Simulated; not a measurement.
# A defect in a wire: Ge wire along [110], 2 atoms a period, H-terminated, divacancy of Ge and Ge

Aim: how much does this defect scatter, and at which energies?

Calculated with an electronic-structure code; DFT PBE, plane waves, PAW; relaxation of a wire's period, in the first sound run; inputs show where later runs differ.

### 1. The structure

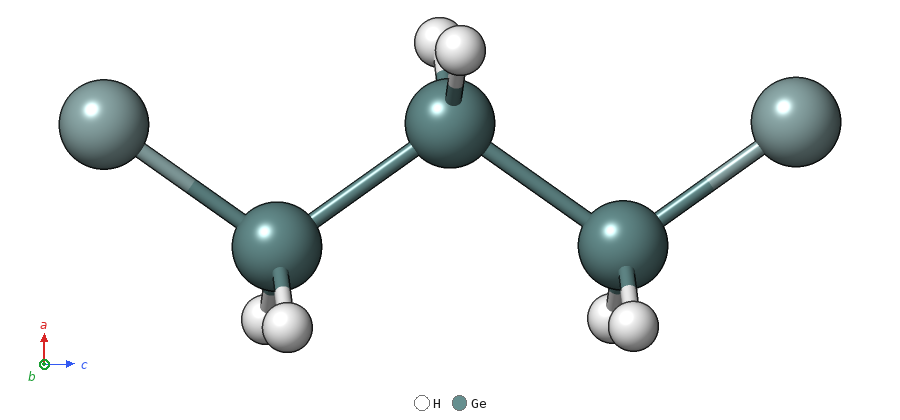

Start, viewed from the side, with the c axis across the page; hydrogen white, germanium teal. Some periodic images of atoms are drawn too.

The cell holds 6 atoms: 4 H and 2 Ge. Its edges and angles: a = 10.041 Å, b = 9.347 Å, c = 4.073 Å, α = 90.0°, β = 90.0°, γ = 90.0°. Vacuum lies along a and b. The structure's axis is c.

### 2. The relaxed wire

Band widths follow the bond lengths, so the wire is relaxed first. The atoms and the third cell vector are free; the box across stays fixed as vacuum. A Fermi-Dirac smearing is set since the result may be a metal. The pressure printed is a third of the stress's trace over the whole box, vacuum included; only the stress along the axis is relaxed.

The input, input.yaml:

```yaml
crystal:
  lattice:
    - [10.041, 0.0, 0.0]
    - [0.0, 9.347, 0.0]
    - [0.0, 0.0, 4.0729350596]
  atoms:
    - { symbol: H, position: [0.338611692, 0.363753076, 0.0] }
    - { symbol: Ge, position: [0.428310569, 0.500025106, 0.0] }
    - { symbol: Ge, position: [0.571722579, 0.500025106, 0.5] }
    - { symbol: H, position: [0.661421456, 0.363753076, 0.5] }
    - { symbol: H, position: [0.661421456, 0.636297136, 0.5] }
    - { symbol: H, position: [0.338611692, 0.636297136, 0.0] }
kpoints:
  mp_grid: { grid: [1, 1, 20] }
scf:
  occupations: { method: fermi_dirac, width: 0.05 }
hamiltonian:
  xc: pbe
relax:
  cell: { fix: [a, b, alpha, beta, gamma] }
  max_steps: 60
```

On the command line:

```bash
$ dft run input.yaml --threads 4 --pin off --max-ram 16384MiB --backend cpu --events-out ev --progress --plain --runs-dir out
```

Numbers of over 12 decimals in the logs are rounded to 6 here.

Output:

```text
Engine: dft, aarch64-unknown-linux-gnu
Pseudopotentials: kind: paw
Pseudopotential: H, paw, valence charge 1, recommended cutoff 420 eV (normal), H.paw
Pseudopotential: Ge, paw, valence charge 14, recommended cutoff 420 eV (normal), Ge.paw
Functional definition: PBE
  parameter kappa = 0.804
  parameter beta = 0.066725
  exchange = pbe_x(kappa = kappa, mu = beta*pi^2/3)
  correlation = pbe_c(beta = beta)
Crystal: 6 atoms, lattice volume = 382.258 Å³
Basis set: ecut = 420 eV, 7451 PW (Γ), exchange–correlation on 144×128×60 points (8 copies of the dense FFT grid, shifted against one another)
Bands: 22, of which v1, the nominal top of the filled ones, is band 16 counted from 1 (15 counted from 0)
Symmetry: 8 space group operations
Space group: Pmma (ITA 51), of the structure as read, at distance tolerance 7.3e-5 Å
k-points: 11 of 20
Non-local potential: H, projectors of the file, l = 0: 2, l = 1: 1
Non-local potential: Ge, projectors of the file, l = 0: 2, l = 1: 2, l = 2: 3, l = 3: 1
PAW form: soft (Blöchl's): semilocal exchange-correlation on the pseudo side does not see the compensation charge
PAW one-centre angular grid: H, 110 points (default); XC on 64 Gauss nodes
PAW one-centre angular grid: Ge, 590 points (default); XC on 64 Gauss nodes
Initial density: superposition of atomic densities (neutral atoms: chi_scale 0, normalization atom), corrected by the library's trained network
Initial wavefunctions: pseudopotential atomic-orbital guess
Functional: x = pbe(κ = 0.804, μ = 0.219515), c = pbe(β = 0.066725)
SCF iter   1: F=—  HF=-8652.686973 eV  |F-HF|=—  |Δ(HF+E_count)|=         —  Δρ=6.57e-4  dr2=4.92e-3  ethr=1.77e-3  ⟨swp⟩=6.7  Hψ=1311  notcnv=0
preconditioner: auto → Resta (q_TF=auto, 1.804 Å⁻¹)  ε∞=1.5  [insulator: Δε(μ)=2.764 eV  Ē_g=9.305 eV  σ=0.050 eV  W_gap=1.00  n_scr=38 (ndim 8)  ℏωp=6.6 eV  f_vac=0.723  D(μ)=0.00/eV (n_scr^D=0)  ε∞_Penn≈1.5  vacuum switching on, ρ_ref=6.3e-3 e/Å³]
SCF iter   2: F=—  HF=-8652.688535 eV  |F-HF|=—  |Δ(HF+E_count)|=   1.56e-3  Δρ=4.01e-4  dr2=1.28e-3  ethr=1.54e-5  ⟨swp⟩=3.0  Hψ=556  notcnv=0  defer=13
SCF iter   3: F=—  HF=-8652.690681 eV  |F-HF|=—  |Δ(HF+E_count)|=   2.15e-3  Δρ=2.43e-4  dr2=1.87e-4  ethr=4.01e-6  ⟨swp⟩=2.0  Hψ=446  notcnv=0  defer=13
SCF iter   4: F=—  HF=-8652.690573 eV  |F-HF|=—  |Δ(HF+E_count)|=   1.08e-4  Δρ=6.47e-5  dr2=9.41e-6  ethr=5.85e-7  ⟨swp⟩=2.0  Hψ=428  notcnv=0  defer=13
SCF iter   5: F=—  HF=-8652.690650 eV  |F-HF|=—  |Δ(HF+E_count)|=   7.73e-5  Δρ=1.75e-5  dr2=5.77e-7  ethr=2.94e-8  ⟨swp⟩=2.0  Hψ=419  notcnv=0  defer=15
SCF iter   6: F=-8652.690650 eV  HF=-8652.690650 eV  |F-HF|=7.84e-10  |Δ(HF+E_count)|=   2.87e-7  Δρ=2.64e-6  dr2=3.50e-8  ethr=3.13e-10  ⟨swp⟩=4.5  Hψ=820  notcnv=0
SCF 1 converged in 6 iterations: F = -8652.690650 eV  dr2 = 3.50e-8
  greatest PAW one-centre occupation: 0.998 electrons in one spin orbital (limit 2), on the Ge atom at site 2 (counted from 0), in its partial waves of l = 2
relax step   1: F+E_penalty+E_count = -8652.69064989 eV  Δ(F+E_penalty+E_count) = +0.000e0 eV  max|allowed force component| = 4.926e-1 eV/Å  Δτ_max = 0.0000 Å  P = -0.478 GPa  Ω = 382.258 Å³  fix = [a, b, alpha, beta, gamma]  reactions: a -0.573, b -0.483 GPa  (6 SCF iters, dr2 threshold 1.00e-7 eV, accepted)
Crystal: 6 atoms, lattice volume = 385.569 Å³
Basis set: ecut = 420 eV, 7511 PW (Γ), exchange–correlation on 144×128×60 points (8 copies of the dense FFT grid, shifted against one another)
Initial density: handed on by an earlier stage of this run
Initial wavefunctions: those handed on with the density
iter 1 solved again at ethr=1.26e-4 eV; its pass at ethr=3.10e-3 eV (dr2=4.04e-2 eV) is discarded
SCF iter   1: F=—  HF=-8652.726544 eV  |F-HF|=—  |Δ(HF+E_count)|=         —  Δρ=4.58e-3  dr2=4.26e-2  ethr=1.26e-4  ⟨swp⟩=1.1  Hψ=1285  notcnv=0
preconditioner: auto → Resta (q_TF=auto, 1.802 Å⁻¹)  ε∞=1.5  [insulator: Δε(μ)=2.961 eV  Ē_g=9.554 eV  σ=0.050 eV  W_gap=1.00  n_scr=38 (ndim 8)  ℏωp=6.6 eV  f_vac=0.729  D(μ)=0.00/eV (n_scr^D=0)  ε∞_Penn≈1.5  vacuum switching on, ρ_ref=6.6e-3 e/Å³]
SCF iter   2: F=—  HF=-8652.720513 eV  |F-HF|=—  |Δ(HF+E_count)|=   6.03e-3  Δρ=2.15e-3  dr2=8.20e-3  ethr=1.26e-4  ⟨swp⟩=2.1  Hψ=321  notcnv=0
SCF iter   3: F=—  HF=-8652.720129 eV  |F-HF|=—  |Δ(HF+E_count)|=   3.84e-4  Δρ=3.21e-4  dr2=2.77e-4  ethr=2.56e-5  ⟨swp⟩=2.0  Hψ=323  notcnv=0
SCF iter   4: F=—  HF=-8652.720105 eV  |F-HF|=—  |Δ(HF+E_count)|=   2.43e-5  Δρ=7.33e-5  dr2=2.17e-5  ethr=8.64e-7  ⟨swp⟩=2.0  Hψ=418  notcnv=0
SCF iter   5: F=—  HF=-8652.720103 eV  |F-HF|=—  |Δ(HF+E_count)|=   1.74e-6  Δρ=1.85e-5  dr2=1.01e-6  ethr=6.79e-8  ⟨swp⟩=2.0  Hψ=417  notcnv=0
SCF iter   6: F=-8652.720103 eV  HF=-8652.720103 eV  |F-HF|=8.08e-8  |Δ(HF+E_count)|=   2.98e-9  Δρ=5.18e-6  dr2=6.81e-8  ethr=1.87e-9  ⟨swp⟩=4.3  Hψ=766  notcnv=0
SCF 2 converged in 6 iterations: F = -8652.720103 eV  dr2 = 6.81e-8
relax step   2: F+E_penalty+E_count = -8652.72010287 eV  Δ(F+E_penalty+E_count) = -2.945e-2 eV  max|allowed force component| = 4.183e-1 eV/Å  Δτ_max = 0.0792 Å  P = +0.074 GPa  Ω = 385.569 Å³  energy of the carried Pulay correction = -4.689e-4 eV  fix = [a, b, alpha, beta, gamma]  reactions: a +0.231, b -0.038 GPa  (6 SCF iters, dr2 threshold 6.00e-7 eV, accepted)
Crystal: 6 atoms, lattice volume = 383.048 Å³
iter 1 solved again at ethr=3.05e-5 eV; its pass at ethr=3.10e-3 eV (dr2=9.77e-3 eV) is discarded
SCF iter   1: F=—  HF=-8652.735145 eV  |F-HF|=—  |Δ(HF+E_count)|=         —  Δρ=2.20e-3  dr2=9.75e-3  ethr=3.05e-5  ⟨swp⟩=1.2  Hψ=1321  notcnv=0
preconditioner: auto → Resta (q_TF=auto, 1.804 Å⁻¹)  ε∞=1.5  [insulator: Δε(μ)=2.898 eV  Ē_g=9.462 eV  σ=0.050 eV  W_gap=1.00  n_scr=38 (ndim 8)  ℏωp=6.6 eV  f_vac=0.720  D(μ)=0.00/eV (n_scr^D=0)  ε∞_Penn≈1.5  vacuum switching on, ρ_ref=6.5e-3 e/Å³]
SCF iter   2: F=—  HF=-8652.733744 eV  |F-HF|=—  |Δ(HF+E_count)|=   1.40e-3  Δρ=9.96e-4  dr2=1.79e-3  ethr=3.05e-5  ⟨swp⟩=1.5  Hψ=248  notcnv=0
SCF iter   3: F=—  HF=-8652.733640 eV  |F-HF|=—  |Δ(HF+E_count)|=   1.04e-4  Δρ=1.80e-4  dr2=8.89e-5  ethr=5.61e-6  ⟨swp⟩=2.3  Hψ=300  notcnv=0
SCF iter   4: F=—  HF=-8652.733705 eV  |F-HF|=—  |Δ(HF+E_count)|=   6.52e-5  Δρ=3.30e-5  dr2=3.98e-6  ethr=2.78e-7  ⟨swp⟩=2.0  Hψ=418  notcnv=0
SCF iter   5: F=-8652.733704 eV  HF=-8652.733704 eV  |F-HF|=1.43e-7  |Δ(HF+E_count)|=   1.22e-6  Δρ=9.18e-6  dr2=3.68e-7  ethr=1.87e-9  ⟨swp⟩=4.5  Hψ=821  notcnv=0
SCF 3 converged in 5 iterations: F = -8652.733704 eV  dr2 = 3.68e-7
relax step   3: F+E_penalty+E_count = -8652.73370424 eV  Δ(F+E_penalty+E_count) = -1.360e-2 eV  max|allowed force component| = 2.639e-2 eV/Å  Δτ_max = 0.0359 Å  P = -0.050 GPa  Ω = 383.048 Å³  energy of the carried Pulay correction = -1.122e-4 eV  fix = [a, b, alpha, beta, gamma]  reactions: a -0.063, b +0.004 GPa  (5 SCF iters, dr2 threshold 6.00e-7 eV, accepted)
[...]
relax step   4: F+E_penalty+E_count = -8652.73448688 eV  Δ(F+E_penalty+E_count) = -7.826e-4 eV  max|allowed force component| = 9.409e-3 eV/Å  Δτ_max = 0.0083 Å  P = -0.026 GPa  Ω = 382.266 Å³  energy of the carried Pulay correction = -1.127e-6 eV  fix = [a, b, alpha, beta, gamma]  reactions: a -0.017, b -0.009 GPa  (5 SCF iters, dr2 threshold 4.35e-8 eV, accepted)
[...]
relax step   5: F+E_penalty+E_count = -8652.73475692 eV  Δ(F+E_penalty+E_count) = -2.700e-4 eV  max|allowed force component| = 1.918e-3 eV/Å  Δτ_max = 0.0012 Å  P = +0.000 GPa  Ω = 381.424 Å³  energy of the carried Pulay correction = +1.188e-4 eV  fix = [a, b, alpha, beta, gamma]  reactions: a -0.005, b +0.007 GPa  (5 SCF iters, dr2 threshold 6.88e-9 eV, accepted)
Initial wavefunctions: pseudopotential atomic-orbital guess (no wavefunctions were taken with the density)
iter 1 solved again at ethr=1.76e-7 eV; its pass at ethr=3.10e-3 eV (dr2=5.64e-5 eV) is discarded
SCF iter   1: F=—  HF=-8652.734588 eV  |F-HF|=—  |Δ(HF+E_count)|=         —  Δρ=2.36e-6  dr2=4.51e-9  ethr=1.76e-7  ⟨swp⟩=3.3  Hψ=1888  notcnv=0
eigensolver tolerance schedule: the retry pair's looser diagonalisation over-reported the residual by 12521.31 of it (diagonalisation noise at 2.48 of the residual, at the tolerance the schedule requests for it); recorded, not acted on — ethr = c·dr2/N_el stays at c = 1.0e-1
preconditioner: auto → Resta (q_TF=auto, 1.805 Å⁻¹)  ε∞=1.5  [insulator: Δε(μ)=2.931 eV  Ē_g=9.480 eV  σ=0.050 eV  W_gap=1.00  n_scr=38 (ndim 8)  ℏωp=6.6 eV  f_vac=0.723  D(μ)=0.00/eV (n_scr^D=0)  ε∞_Penn≈1.5  vacuum switching on, ρ_ref=6.5e-3 e/Å³]
SCF iter   2: F=—  HF=-8652.734668 eV  |F-HF|=—  |Δ(HF+E_count)|=   8.01e-5  Δρ=1.09e-6  dr2=7.60e-10  ethr=1.41e-11  ⟨swp⟩=3.0  Hψ=550  notcnv=0
SCF iter   3: F=—  HF=-8652.734668 eV  |F-HF|=—  |Δ(HF+E_count)|=   3.12e-9  Δρ=4.91e-7  dr2=2.19e-10  ethr=2.38e-12  ⟨swp⟩=2.0  Hψ=418  notcnv=0
SCF iter   4: F=-8652.734668 eV  HF=-8652.734668 eV  |F-HF|=2.55e-11  |Δ(HF+E_count)|=  7.86e-10  Δρ=1.30e-7  dr2=2.13e-11  ethr=1.00e-12  ⟨swp⟩=3.0  Hψ=810  notcnv=0
SCF 6 converged in 4 iterations: F = -8652.734668 eV  dr2 = 2.13e-11
relax step   6: F+E_penalty+E_count = -8652.73466822 eV  Δ(F+E_penalty+E_count) = +8.869e-5 eV  max|allowed force component| = 1.896e-3 eV/Å  Δτ_max = 0.0000 Å  P = +0.001 GPa  Ω = 381.424 Å³  fix = [a, b, alpha, beta, gamma]  reactions: a -0.004, b +0.006 GPa  stress off target by 3.80e-4 GPa on what of the cell is left free  SCF on the basis re-selected at this cell (its energy is not comparable with the rows above)  (4 SCF iters)
basis re-selected at this cell: Δ(F+E_penalty+E_count) = +8.869e-5 eV, ΔP = +0.000 GPa vs the last step (what re-selecting the basis moved, of the pressure what is left beyond the Pulay correction that the steps carried, after the strain that the cell walked since its last selection, with what the two solves' SCF thresholds leave and, on support functions, any second-order correction that the steps lacked; it is no m [...]
SCF converged after 4 iterations
Free energy (F): -8652.734668 eV
Harris-Foulkes:  -8652.734668 eV  (|F-HF|=2.55e-11)
Internal energy: -8652.734668 eV  (E = F + TS)
E sigma→0 (E₀):  -8652.734668 eV
Fermi energy:    -2.495436 eV
--- Per-component energies (eV) ---
  E_band       = -636.381824
  E_kinetic    = 274.157426
  E_local      = -10617.213811  (includes V_loc(G=0)·N_el)
  E_nonlocal   = 846.145402
  E_hartree    = 4833.541922
  E_xc         = -184.904064
  E_vxc        = -172.640638  (∫ρ·V_xc dr)
  E_paw        = -4044.803875  (= ΣΔE_a)
  E_vpaw       = -633.909677  (= ΣTr[D̂ρ^β])
  E_aug_tail   = -0.004480  (compensation charges beyond the density's cutoff)
  E_ewald      = 240.346812
  E_smearing   = -0.000000  (= −TS)
  E_closure    = 0.000000  (closes the sum)
  Σ components = -8652.734668   (vs F -8652.734668, Δ=0.00e0)
--- Forces (eV/Å), atoms counted from 1 ---
  atom   1  H      0.00050449     0.00028982     0.00000000
  atom   2  Ge    -0.00189639     0.00000000    -0.00000000
  atom   3  Ge     0.00189639     0.00000000    -0.00000000
  atom   4  H     -0.00050449     0.00028982    -0.00000000
  atom   5  H     -0.00050449    -0.00028982    -0.00000000
  atom   6  H      0.00050449    -0.00028982     0.00000000
  max |Σ_I F_I| component: 3.25e-19 eV/Å
--- Stress (GPa, compression-positive) ---
       -0.004042      -0.000000      -0.000000
       -0.000000       0.005859      -0.000000
       -0.000000      -0.000000       0.000380
  P = ⅓ Tr σ = 0.0007 GPa (0.007 kbar)
--- Relaxed structure (5 steps of the walk, 5 accepted, 1 SCFs on fresh bases) ---
  F+E_penalty+E_count = -8652.73466822 eV   max|allowed force component| = 1.896e-3 eV/Å   (the final SCF, on the basis selected at the relaxed cell)
  cell:  # Å, volume = 381.4236 Å³
    - [10.041, 0.0, 0.0]
    - [0.0, 9.347, 0.0]
    - [0.0, 0.0, 4.064043]
  atoms:
    - { symbol: H, position: [0.341536, 0.367022, 0.0] }
    - { symbol: Ge, position: [0.432856, 0.500025106, 0.0] }
    - { symbol: Ge, position: [0.567177, 0.500025106, 0.500000] }
    - { symbol: H, position: [0.658497, 0.367022, 0.500000] }
    - { symbol: H, position: [0.658497, 0.633028, 0.500000] }
    - { symbol: H, position: [0.341536, 0.633028, 0.0] }
```

Elapsed: 7.3 s, on 4 threads of Arm Neoverse V1, shared host; peak memory 0.65 GiB; 27 s of CPU time.

Step by step:

| step | energy less that of the first step (eV) | largest force component (eV/Å) | pressure (GPa) | volume (Å³) |
| --- | --- | --- | --- | --- |
| 1 | 0.0000 | 0.4926 | -0.48 | 382.26 |
| 2 | -0.0295 | 0.4183 | 0.07 | 385.57 |
| 3 | -0.0431 | 0.0264 | -0.05 | 383.05 |
| 4 | -0.0438 | 0.0094 | -0.03 | 382.27 |
| 5 | -0.0441 | 0.0019 | 0.00 | 381.42 |
| 6* | -0.0440 | 0.0019 | 0.00 | 381.42 |

Relaxation steps marked * repeat the geometry before them on a plane-wave basis chosen anew for their cell, so energy and pressure can jump there.

Forces are held to the 8 operations that the run works with; a distortion that breaks them can't arise in this run.

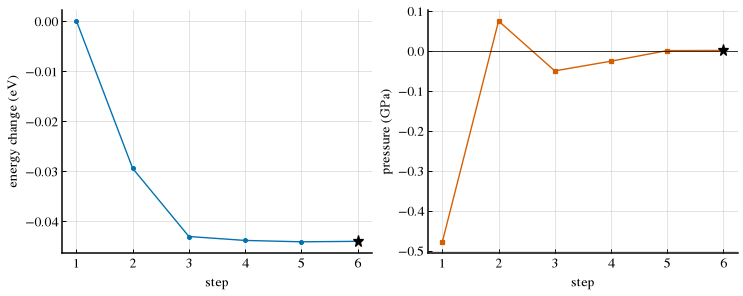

Energy and pressure along the relaxation. Stars mark steps on a basis chosen anew.

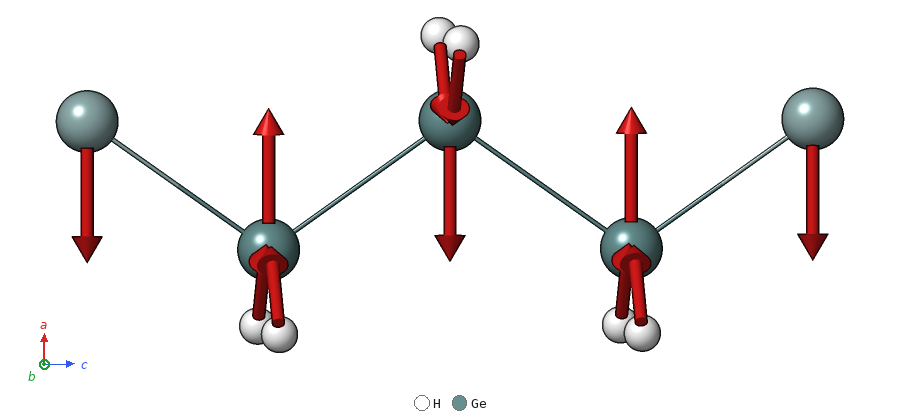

Displacements in the relaxation, exaggerated, measured against the changing cell; the longest in the cell stands for 0.05 Å. Some periodic images of atoms are drawn too.

| cell as run | before | after | change |
| --- | --- | --- | --- |
| c (Å) | 4.073 | 4.064 | -0.2 % |

The atoms that moved most (Å, along periodic axes as changes of fractional coordinates times the final cell, across vacuum about the mean position):

| atom | dx | dy | dz | length |
| --- | --- | --- | --- | --- |
| Ge2 | 0.046 | 0.000 | 0.000 | 0.046 |
| Ge3 | -0.046 | 0.000 | 0.000 | 0.046 |
| H4 | -0.029 | 0.031 | 0.000 | 0.042 |
| H5 | -0.029 | -0.031 | 0.000 | 0.042 |
| H1 | 0.029 | 0.031 | 0.000 | 0.042 |
| H6 | 0.029 | -0.031 | 0.000 | 0.042 |

Final coordinates:

```cif
data_structure
_symmetry_space_group_name_H-M 'P 1'
_symmetry_Int_Tables_number 1
_cell_length_a 10.0410
_cell_length_b 9.3470
_cell_length_c 4.0640
_cell_angle_alpha 90.000
_cell_angle_beta 90.000
_cell_angle_gamma 90.000
_cell_volume 381.42
loop_
_atom_site_label
_atom_site_type_symbol
_atom_site_fract_x
_atom_site_fract_y
_atom_site_fract_z
_atom_site_occupancy
H1 H 0.34154 0.36702 0.00000 1
Ge2 Ge 0.43286 0.50003 0.00000 1
Ge3 Ge 0.56718 0.50003 0.50000 1
H4 H 0.65850 0.36702 0.50000 1
H5 H 0.65850 0.63303 0.50000 1
H6 H 0.34154 0.63303 0.00000 1
```

Numbers from this step:

```yaml
cell_length_along_the_wire: 4.064 Å
```

The cell's length comes to 4.064 Å with spin left out.

(Continued in part 2 of 3.)

[Logs are printed without paths, hosts, clocks, repeated set-up lines and the standing remarks that a program may print on its own settings, such as how far it seeks lower states.]

[Hosts, paths, dates, database ids (printed as entryN), source tags and the programs' standing remarks are cut or masked in the printed files.]
